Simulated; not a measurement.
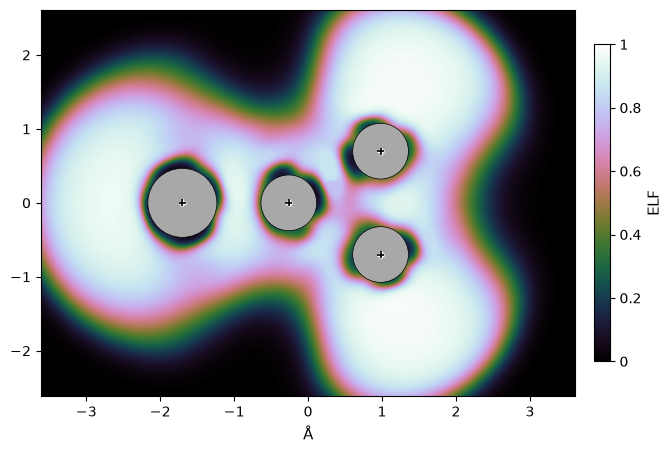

The electron localisation function on a plane through atoms (crosses mark nuclei in the plane; grey discs cover the cores).

Theory: isolated molecule in a Gaussian basis; Kohn-Sham density functional theory, functional PBE0.

Candidates:
A. C$_{3}$B (doublet)
B. GeH$_{4}$O$_{2}$
C. FGaH$_{2}$O$_{2}$S

Q: Which system is this?

A: Candidate A: C$_{3}$B on the molecular plane, which holds C and B. C–C (1.40 Å): the ELF peaks at about 0.90 between the atoms, as expected for localised, covalent bonding. C–B (1.44 Å): the ELF peaks at about 0.95 between the atoms: a covalent bond.

Cost: 3 timed runs behind this (inputs of 4 to 7 atoms) took 13 s to 2 min of wall time each, on one thread of Intel Xeon at 2.5 GHz (Skylake/Cascade Lake). The hosts were shared, so the times are rough. The program was a development build.
